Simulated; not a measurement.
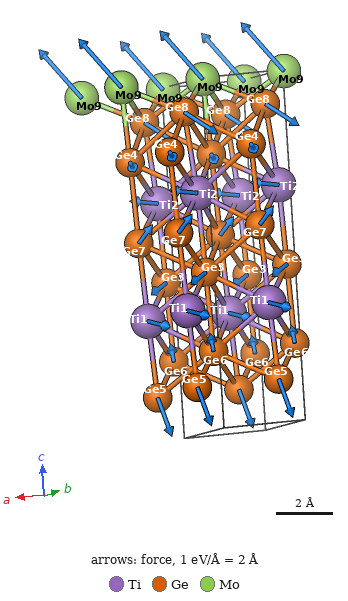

Starting geometry of crystalline Ti2Ge6Mo (a generated structure, set up in P1) (coarse preliminary run) with the computed forces as blue arrows. A ball-and-stick model of the cell of the calculation, repeated 2 × 2 × 1 with one cell outlined, seen from a free direction.

Computed with an electronic-structure code, DFT PBE, scalar-relativistic, plane waves, PAW. Settings: plane-wave cutoff 420 eV; k-point mesh 6 × 6 × 6; occupations gaussian; smearing width 0.2 eV; no spin polarisation; cell and atoms relaxed; force threshold 0.025 eV/Å; at most 60 steps.

**Is this structure relaxed? If not, where do the atoms go?**

It isn't relaxed: the largest force vector, on Mo9, is 1.28 eV/Å. The final displacements follow the starting forces only in part (cosine between the two patterns 0.84). The energy falls by 31.4 meV per atom in 4 accepted moves (6 points after the start). Largest force component: 1 eV/Å at the start, 0.0049 eV/Å at the end. Pressure: 2.12 GPa at the start and −0.04 GPa at the end. The line search rejected the trial step at point 3 of the run, counted from 0. The SCF was repeated once at an unchanged geometry on a basis and grid sized afresh for the cell, which shifted the energy by less than 0.05 meV per atom at most. The atom that moves furthest relative to the cell is Ge5 (0.11 Å along [−1 1 −1]). By element the largest moves are Ge 0.11 Å, Ti 0.10 Å, Mo 0.10 Å. Cell: a 3.283 → 3.280 Å (−0.1 %), b 3.403 → 3.412 Å (+0.2 %), c 13.035 → 13.080 Å (+0.3 %), α 98.6° → 97.5°, β 98.4° → 97.2°, γ 88.7° → 90.0°. Volume +1.0 %. Near-neighbour distances that change, for instance: Ge5–Mo9 2.909 → 2.727 Å, Ge8–Mo9 2.570 → 2.727 Å, Ge5–Mo9 (another image) 2.864 → 2.727 Å, Ti2–Ge4 2.886 → 2.753 Å. The space group (tolerance 0.01 Å) goes from P1 (No. 1) to Immm (No. 71).

Time and hardware: the PBE cell relaxation behind this (9 atoms in its input) needed 7.3 min of wall time on 4 threads of Intel Xeon at 2.5 GHz (Skylake/Cascade Lake), with a peak memory of 1.2 GiB. The command was `dft run input.yaml --threads 4 --pin off --max-ram 8192MiB --backend cpu --events-out ev --progress --plain --runs-dir out`. The host was shared, and the program was a development build.
